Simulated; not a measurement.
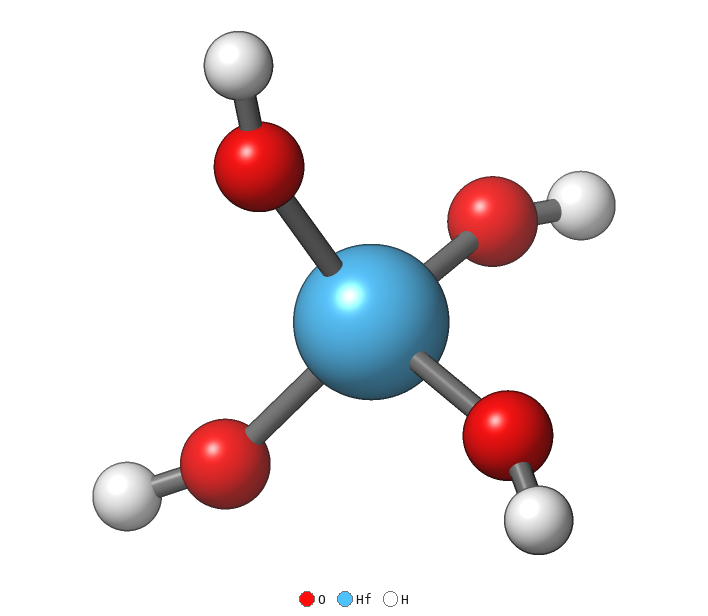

Rendered structure (ball-and-stick style).

The species is neutral and a spin singlet. Computed geometry: PBE0-D4/def2-TZVP optimisation. No frequency run is at hand to confirm it as a minimum.

> What is the molecular formula?

H4HfO4, 9 atoms: 4 hydrogen, 1 hafnium and 4 oxygen.

> How many bonds of each kind are drawn?

4 Hf–O, 4 O–H. Sticks follow a distance rule.

The PBE0-D4/def2-TZVP relaxation behind this (9 atoms in its input) took 15 s on one NVIDIA H100 GPU, with 3 threads (processor not recorded). The GPU was shared with other jobs. The program was a development build.
